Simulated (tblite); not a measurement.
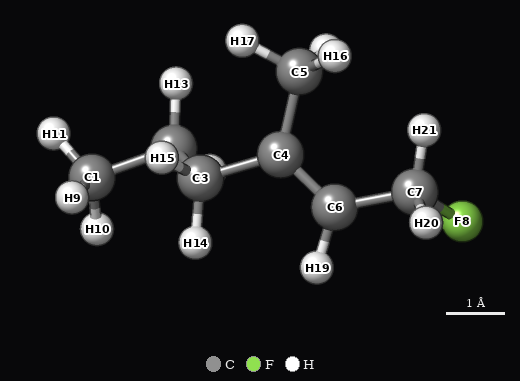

Figure 1. The input geometry (ball-and-stick view, seen at a tilt; atoms are numbered from 1 in the order of the input).

Geometry relaxation, with input and output: C$_{7}$H$_{13}$F (part 1 of 4)

The run: geometry relaxation of C$_{7}$H$_{13}$F. Method and program: GFN2-xTB geometry optimisation, gas phase (tblite 0.8.0).

It belongs to a series of runs on one base structure; here: constitutional isomer.

**Input**
```
{"job": {"kind": "relax", "xc": "GFN2-xTB", "basis": "xTB"}, "charge": 0, "multiplicity": 1}
C      3.091700     0.328600     0.006500
C      1.742700    -0.377500    -0.053100
C      0.713100     0.625300     0.323700
C     -0.677800     0.083000     0.306600
C     -1.037300    -1.042900     1.209800
C     -1.586600     0.601200    -0.503000
C     -2.972800     0.165600    -0.617600
F     -3.220900    -0.257500    -1.921000
H      2.922900     1.264900     0.580100
H      3.332700     0.618100    -1.045100
H      3.879300    -0.296600     0.450900
H      1.588300    -0.732900    -1.094400
H      1.730100    -1.280500     0.618500
H      0.807700     1.493900    -0.383000
H      0.915500     1.013300     1.346000
H     -1.999100    -0.939100     1.749100
H     -0.193400    -1.120700     1.952600
H     -0.987500    -2.011700     0.624400
H     -1.258600     1.437200    -1.134800
H     -3.602500     1.062800    -0.381400
H     -3.196400    -0.617500     0.119400
```

The first line tells a small driver script what to run in tblite; the rest is the geometry in Å.

Hardware: 1 CPU thread, shared host.

Run as:
```bash
OMP_NUM_THREADS=1 python <driver script> task.json out
```

**What the program printed**
```
step      E/eV     max force
  0    -715.93121    2.093
  1    -716.14777    0.854
  2    -716.21545    0.631
  3    -716.27124    0.613
  4    -716.30213    0.366
  5    -716.32366    0.301
  6    -716.33880    0.291
  7    -716.35228    0.258
  8    -716.36310    0.235
  9    -716.37256    0.189
 10    -716.38125    0.217
 11    -716.38877    0.190
 12    -716.39419    0.158
 13    -716.39821    0.139
 14    -716.40212    0.131
 15    -716.40604    0.156
 16    -716.40882    0.107
 17    -716.41029    0.085
 18    -716.41130    0.077
 19    -716.41260    0.117
 20    -716.41432    0.142
 21    -716.41620    0.118
 22    -716.41809    0.100
 23    -716.42045    0.118
 24    -716.42383    0.173
 25    -716.42823    0.213
 26    -716.43322    0.192
 27    -716.43869    0.185
 28    -716.44552    0.177
 29    -716.45428    0.243
 30    -716.46231    0.254
 31    -716.45603    0.616
 32    -716.47146    0.170
 33    -716.47435    0.130
 34    -716.47826    0.095
 35    -716.48189    0.131
 36    -716.48412    0.116
 37    -716.48644    0.095
 38    -716.48827    0.093
 39    -716.48971    0.087
 40    -716.49068    0.082
 41    -716.49153    0.067
 42    -716.49240    0.073
 43    -716.49325    0.095
 44    -716.49410    0.071
 45    -716.49493    0.068
 46    -716.49562    0.067
 47    -716.49644    0.065
 48    -716.49731    0.076
 49    -716.49812    0.081
 50    -716.49885    0.073
 51    -716.49948    0.055
 52    -716.50002    0.052
 53    -716.50054    0.069
 54    -716.50112    0.069
 55    -716.50180    0.065
 56    -716.50249    0.061
 57    -716.50306    0.060
 58    -716.50356    0.065
 59    -716.50412    0.066
 60    -716.50487    0.063
 61    -716.50580    0.082
 62    -716.50677    0.074
 63    -716.50771    0.068
 64    -716.50871    0.070
 65    -716.50990    0.068
 66    -716.51135    0.085
 67    -716.51243    0.076
 68    -716.51334    0.095
 69    -716.51416    0.066
 70    -716.51502    0.042
 71    -716.51532    0.042
 72    -716.51595    0.044
 73    -716.51659    0.050
 74    -716.51729    0.042
 75    -716.51772    0.044
 76    -716.51796    0.040
 77    -716.51827    0.039
 78    -716.51902    0.046
 79    -716.51967    0.048
 80    -716.52028    0.056
 81    -716.52086    0.058
 82    -716.52154    0.061
 83    -716.52228    0.061
 84    -716.52292    0.052
 85    -716.52340    0.049
 86    -716.52389    0.050
 87    -716.52454    0.052
 88    -716.52514    0.058
 89    -716.52565    0.073
 90    -716.52622    0.054
 91    -716.52711    0.059
 92    -716.52769    0.059
 93    -716.52859    0.061
 94    -716.52928    0.067
 95    -716.53006    0.067
 96    -716.53084    0.056
 97    -716.53124    0.078
 98    -716.53179    0.047
 99    -716.53205    0.033
100    -716.53240    0.028
101    -716.53253    0.029
102    -716.53274    0.027
103    -716.53287    0.020
104    -716.53305    0.024
105    -716.53324    0.040
106    -716.53341    0.024
107    -716.53353    0.032
108    -716.53364    0.033
109    -716.53376    0.027
110    -716.53391    0.030
111    -716.53404    0.026
112    -716.53411    0.023
113    -716.53418    0.021
114    -716.53424    0.019
115    -716.53438    0.019
116    -716.53447    0.021
117    -716.53462    0.028
118    -716.53480    0.034
119    -716.53510    0.037
120    -716.53548    0.040
121    -716.53594    0.040
122    -716.53643    0.046
123    -716.53700    0.044
124    -716.53736    0.105
125    -716.53767    0.080
126    -716.53809    0.031
127    -716.53826    0.029
128    -716.53846    0.026
129    -716.53863    0.030
130    -716.53883    0.033
131    -716.53899    0.029
132    -716.53911    0.027
133    -716.53924    0.028
134    -716.53937    0.023
135    -716.53949    0.023
136    -716.53962    0.022
137    -716.53979    0.032
138    -716.54001    0.042
139    -716.54026    0.049
140    -716.54053    0.034
141    -716.54074    0.033
142    -716.54090    0.026
143    -716.54101    0.029
144    -716.54110    0.021
145    -716.54118    0.015
146    -716.54125    0.014
147    -716.54130    0.014
148    -716.54133    0.010
149    -716.54134    0.006
```

**Trajectory as extended XYZ (Å, eV, eV/Å), 39 of the 150 frames kept, from step=0 to step=149**
```
21
Properties=species:S:1:pos:R:3:forces:R:3 step=0 energy=-715.93121
C     3.0917    0.3286    0.0065    0.1420   0.5740  -0.5700
C     1.7427   -0.3775   -0.0531    0.8050  -1.5960  -0.1990
C     0.7131    0.6253    0.3237   -0.8000   1.1840   0.3440
C    -0.6778    0.0830    0.3066   -0.6080   0.1700  -0.2090
C    -1.0373   -1.0429    1.2098    1.4590  -1.2990   0.7510
C    -1.5866    0.6012   -0.5030    1.3500   0.9410  -0.4410
C    -2.9728    0.1656   -0.6176   -0.8720   0.6450   0.1560
F    -3.2209   -0.2575   -1.9210   -0.3080   0.0470   0.6640
H     2.9229    1.2649    0.5801    0.7370  -0.6550  -0.2230
H     3.3327    0.6181   -1.0451    0.3260  -0.1420   0.9910
H     3.8793   -0.2966    0.4509   -0.2540   0.4730  -0.3110
H     1.5883   -0.7329   -1.0944   -0.1730   0.0140   0.6400
H     1.7301   -1.2805    0.6185   -0.0690   0.8050  -0.5260
H     0.8077    1.4939   -0.3830   -0.2620  -0.6440   0.5710
H     0.9155    1.0133    1.3460   -0.0340  -0.1990  -0.3960
H    -1.9991   -0.9391    1.7491    0.7340  -0.0900  -0.4460
H    -0.1934   -1.1207    1.9526   -1.0190  -0.0680  -0.3460
H    -0.9875   -2.0117    0.6244   -0.3930   0.9620   0.6650
H    -1.2586    1.4372   -1.1348   -0.4360  -0.3660   0.0700
H    -3.6025    1.0628   -0.3814   -0.1110  -0.6450  -0.5230
H    -3.1964   -0.6175    0.1194   -0.2120  -0.1110  -0.6620
21
Properties=species:S:1:pos:R:3:forces:R:3 step=4 energy=-716.30213
C     3.0927    0.3319   -0.0103    0.1090   0.0260  -0.0450
C     1.7589   -0.3900   -0.0564   -0.1450  -0.0140   0.0170
C     0.6941    0.6282    0.3366    0.0890   0.0350   0.0320
C    -0.6904    0.0843    0.3139    0.0420   0.1690  -0.2150
C    -0.9878   -1.0630    1.2231    0.1160   0.1040  -0.0180
C    -1.5684    0.6266   -0.5148   -0.0130   0.0160   0.1240
C    -2.9811    0.1957   -0.6106   -0.1660   0.0120  -0.0610
F    -3.2552   -0.2556   -1.8815   -0.1900  -0.0340  -0.2140
H     2.9820    1.2339    0.5757    0.2150   0.1660   0.1760
H     3.3746    0.6211   -1.0098    0.2700   0.1110  -0.2210
H     3.8744   -0.2649    0.4278    0.2730  -0.2180   0.0280
H     1.5695   -0.7464   -1.0671   -0.1170  -0.0890  -0.0410
H     1.7298   -1.2522    0.6049    0.0730  -0.0220   0.1330
H     0.7848    1.4671   -0.3543   -0.1330   0.0710  -0.0010
H     0.9155    1.0051    1.3369    0.0110  -0.0490   0.1410
H    -1.9390   -0.9502    1.7188   -0.2370   0.0560   0.1700
H    -0.2180   -1.1358    1.9744    0.1930  -0.1000   0.2330
H    -1.0126   -1.9826    0.6542    0.0260  -0.2550  -0.1020
H    -1.2782    1.4443   -1.1568   -0.0620  -0.0080  -0.0560
H    -3.6401    1.0436   -0.4177   -0.2730   0.0960  -0.0730
H    -3.2143   -0.6242    0.0673   -0.0810  -0.0750  -0.0080
21
Properties=species:S:1:pos:R:3:forces:R:3 step=8 energy=-716.36310
C     3.1221    0.3339   -0.0202    0.0750  -0.0580   0.0080
C     1.7650   -0.3848   -0.0562    0.1320   0.1410   0.0260
C     0.6989    0.6361    0.3443   -0.0570  -0.0410  -0.0440
C    -0.6906    0.0910    0.3049   -0.1030  -0.0960   0.1020
C    -0.9714   -1.0640    1.2311   -0.1220   0.0110  -0.0080
C    -1.5871    0.6376   -0.5101   -0.1030  -0.1300   0.0030
C    -3.0128    0.2043   -0.6230   -0.0150  -0.0480  -0.0440
F    -3.2964   -0.2542   -1.8975    0.0280   0.0780  -0.0320
H     3.0440    1.2349    0.5932    0.0910  -0.1450  -0.0820
H     3.4309    0.6370   -1.0200   -0.0130  -0.0280   0.1000
H     3.9056   -0.2845    0.4127   -0.0280  -0.0660  -0.1190
H     1.5440   -0.7644   -1.0588    0.0800   0.0650   0.1050
H     1.7440   -1.2413    0.6230    0.0870   0.1450   0.0000
H     0.7599    1.4779   -0.3445    0.0740   0.1180   0.0440
H     0.9167    0.9930    1.3565   -0.0280  -0.0160  -0.0390
H    -1.9342   -0.9451    1.7271    0.0620   0.0090   0.0250
H    -0.2048   -1.1546    2.0039   -0.0900   0.0490  -0.2110
H    -1.0115   -1.9957    0.6601    0.0810   0.0900   0.0870
H    -1.2980    1.4454   -1.1727   -0.0710  -0.0720   0.0860
H    -3.6964    1.0460   -0.4442    0.0090  -0.0810  -0.0090
H    -3.2368   -0.6316    0.0446   -0.0890   0.0760   0.0030
21
Properties=species:S:1:pos:R:3:forces:R:3 step=12 energy=-716.39419
C     3.1540    0.3250   -0.0263   -0.0530   0.0070  -0.0110
C     1.7836   -0.3605   -0.0505   -0.1050  -0.0150   0.0140
C     0.6919    0.6431    0.3423   -0.0040   0.0260   0.0240
C    -0.7054    0.0860    0.3069    0.0630   0.0480  -0.0760
C    -0.9828   -1.0621    1.2342    0.0580   0.0160  -0.0130
C    -1.6133    0.6197   -0.5059    0.0540   0.0140  -0.0190
C    -3.0403    0.1983   -0.6379    0.0170  -0.0230   0.0570
F    -3.3144   -0.2390   -1.9210    0.0530  -0.0100   0.0210
H     3.1029    1.2143    0.5960    0.0800   0.0120   0.0880
H     3.4638    0.6423   -1.0169   -0.0330  -0.0180  -0.0730
H     3.9262   -0.3217    0.3805   -0.0130  -0.0780  -0.0590
H     1.5500   -0.7605   -1.0376    0.1130   0.0280  -0.0690
H     1.7735   -1.2045    0.6397    0.0140   0.0330   0.0740
H     0.7579    1.5058   -0.3261   -0.0120  -0.0390   0.0560
H     0.9081    0.9827    1.3604   -0.0720   0.0460   0.0000
H    -1.9335   -0.9398    1.7447   -0.0400  -0.0430  -0.0010
H    -0.2059   -1.1530    1.9852    0.0760   0.0860   0.0740
H    -0.9968   -1.9951    0.6746   -0.1040  -0.0450  -0.0440
H    -1.3258    1.4286   -1.1624   -0.0180   0.0280  -0.0210
H    -3.7285    1.0344   -0.4604    0.0440   0.0290   0.0150
H    -3.2742   -0.6271    0.0348   -0.1170  -0.1000  -0.0370
21
Properties=species:S:1:pos:R:3:forces:R:3 step=16 energy=-716.40882
C     3.1627    0.3219   -0.0307    0.0550   0.0160   0.0080
C     1.7833   -0.3483   -0.0446    0.1060   0.0050   0.0160
C     0.6873    0.6492    0.3454    0.0250   0.0170   0.0000
C    -0.7052    0.0853    0.2998   -0.0260  -0.0390   0.0360
C    -0.9795   -1.0599    1.2342   -0.0030  -0.0320   0.0180
C    -1.6201    0.6120   -0.5074   -0.0320   0.0190   0.0280
C    -3.0494    0.1892   -0.6353   -0.0100  -0.0080  -0.0350
F    -3.3103   -0.2331   -1.9266    0.0120  -0.0260  -0.0140
H     3.1510    1.1998    0.6128    0.0320  -0.0390   0.0160
H     3.4674    0.6405   -1.0251   -0.0860   0.0320   0.0160
H     3.9270   -0.3551    0.3467   -0.0410  -0.0170  -0.0550
H     1.5770   -0.7518   -1.0374   -0.0330  -0.0150   0.0460
H     1.7883   -1.1782    0.6623   -0.0750  -0.0360  -0.0100
H     0.7556    1.5172   -0.3091   -0.0230   0.0440  -0.0740
H     0.8878    0.9885    1.3652   -0.0150   0.0180   0.0550
H    -1.9329   -0.9458    1.7487    0.0560   0.0290  -0.0370
H    -0.1958   -1.1330    1.9848   -0.0300  -0.0100  -0.0250
H    -1.0100   -1.9975    0.6771    0.0170   0.0340   0.0300
H    -1.3448    1.4269   -1.1625   -0.0170   0.0030  -0.0260
H    -3.7314    1.0329   -0.4639    0.0470   0.0060   0.0360
H    -3.3171   -0.6438    0.0198    0.0410  -0.0010  -0.0300
21
Properties=species:S:1:pos:R:3:forces:R:3 step=20 energy=-716.41432
C     3.1715    0.3213   -0.0310   -0.0660  -0.0360   0.0050
C     1.7912   -0.3414   -0.0363   -0.1400  -0.0050   0.0220
C     0.6886    0.6567    0.3468   -0.0370   0.0170   0.0050
C    -0.7050    0.0841    0.2994    0.0370   0.0510  -0.0350
C    -0.9767   -1.0600    1.2343    0.0150   0.0360  -0.0170
C    -1.6249    0.6115   -0.5029    0.0510  -0.0240  -0.0410
C    -3.0521    0.1844   -0.6400    0.0340  -0.0020   0.0210
F    -3.3067   -0.2354   -1.9330    0.0000   0.0320  -0.0030
H     3.1786    1.1873    0.6262    0.0250  -0.0180   0.0410
H     3.4511    0.6505   -1.0277   -0.0170   0.0550   0.0030
H     3.9261   -0.3755    0.3211    0.0690  -0.0200  -0.0460
H     1.5808   -0.7512   -1.0256   -0.0240   0.0040   0.0090
H     1.7792   -1.1742    0.6686    0.0020   0.0170   0.0180
H     0.7493    1.5253   -0.3139    0.0050  -0.0490   0.0340
H     0.8766    0.9948    1.3728    0.0110   0.0270  -0.0660
H    -1.9269   -0.9405    1.7462   -0.0480   0.0270   0.0270
H    -0.1945   -1.1293    1.9833    0.0300  -0.0280   0.0310
H    -1.0104   -1.9972    0.6819    0.0250  -0.0350  -0.0190
H    -1.3564    1.4241   -1.1654    0.0100  -0.0070   0.0190
H    -3.7243    1.0332   -0.4585   -0.0210  -0.0240  -0.0220
H    -3.3238   -0.6517    0.0078    0.0390  -0.0180   0.0130
21
Properties=species:S:1:pos:R:3:forces:R:3 step=24 energy=-716.42383
C     3.1688    0.3100   -0.0289    0.0430   0.0220  -0.0110
C     1.7763   -0.3318   -0.0151    0.1560  -0.0570  -0.0490
C     0.6819    0.6730    0.3502    0.0470  -0.0240  -0.0060
C    -0.6989    0.0899    0.2963   -0.0740  -0.0740   0.0580
C    -0.9686   -1.0537    1.2328   -0.0360  -0.0580   0.0630
C    -1.6204    0.6044   -0.5091   -0.0320   0.0100  -0.0310
C    -3.0437    0.1739   -0.6443   -0.0340  -0.0260  -0.0310
F    -3.2985   -0.2294   -1.9429   -0.0190   0.0320  -0.0160
H     3.2336    1.1490    0.6639   -0.0710  -0.1100   0.0360
H     3.4053    0.6884   -1.0227   -0.0170   0.0030   0.0730
H     3.9363   -0.4126    0.2515   -0.0940   0.0470  -0.0930
H     1.5731   -0.7501   -1.0004   -0.0770  -0.0100  -0.0700
H     1.7559   -1.1644    0.6876    0.0300   0.0260   0.1080
H     0.7404    1.5288   -0.3198    0.0430   0.0740  -0.0420
H     0.8611    1.0209    1.3699    0.0440   0.0760   0.0530
H    -1.9213   -0.9216    1.7435    0.0380  -0.0350  -0.0080
H    -0.1882   -1.1314    1.9867   -0.0230   0.0390  -0.0280
H    -1.0025   -1.9991    0.6881   -0.0140   0.0780   0.0010
H    -1.3702    1.4215   -1.1687    0.0920   0.0550  -0.0340
H    -3.7137    1.0232   -0.4538   -0.0390  -0.0530  -0.0120
H    -3.3156   -0.6720   -0.0107    0.0370  -0.0160   0.0420
21
Properties=species:S:1:pos:R:3:forces:R:3 step=27 energy=-716.43869
C     3.1630    0.2951   -0.0279    0.0380   0.0220  -0.0410
C     1.7661   -0.3321    0.0052    0.0570   0.0510   0.0050
C     0.6783    0.6914    0.3538    0.0820  -0.0030  -0.0070
C    -0.6990    0.0931    0.2979    0.0540   0.0780   0.0220
C    -0.9634   -1.0500    1.2396   -0.0040   0.0770  -0.0510
C    -1.6118    0.5951   -0.5266   -0.0350   0.0780   0.1230
C    -3.0337    0.1564   -0.6538    0.0050   0.0170  -0.0610
F    -3.2930   -0.2126   -1.9597   -0.0550  -0.0950  -0.0380
H     3.2862    1.0758    0.7237   -0.1290  -0.1300   0.0280
H     3.3413    0.7466   -1.0009    0.0150   0.0620   0.0080
H     3.9401   -0.4505    0.1409   -0.1190  -0.0050  -0.0500
H     1.5424   -0.7514   -0.9797    0.0190  -0.0520   0.0930
H     1.7327   -1.1461    0.7329    0.0760   0.0490  -0.0380
H     0.7393    1.5383   -0.3319    0.0300  -0.0270  -0.0210
H     0.8541    1.0718    1.3653    0.0250  -0.0350  -0.0030
H    -1.9155   -0.9017    1.7436    0.0150  -0.1200   0.0460
H    -0.1810   -1.1311    1.9903   -0.0370   0.0880  -0.0040
H    -0.9911   -1.9919    0.6925   -0.0830   0.0190  -0.0020
H    -1.3650    1.4262   -1.1758    0.0590  -0.0820   0.0140
H    -3.7114    0.9962   -0.4520   -0.0310  -0.0310   0.0730
H    -3.2875   -0.7013   -0.0233    0.0210   0.0370  -0.0950
```

Cost: the GFN2-xTB geometry optimisation behind this (21 atoms in its input) took 0.81 s (wall time) on one thread of Arm Neoverse V2, with a peak memory of 0.18 GiB. The machine was shared, so the time is rough.
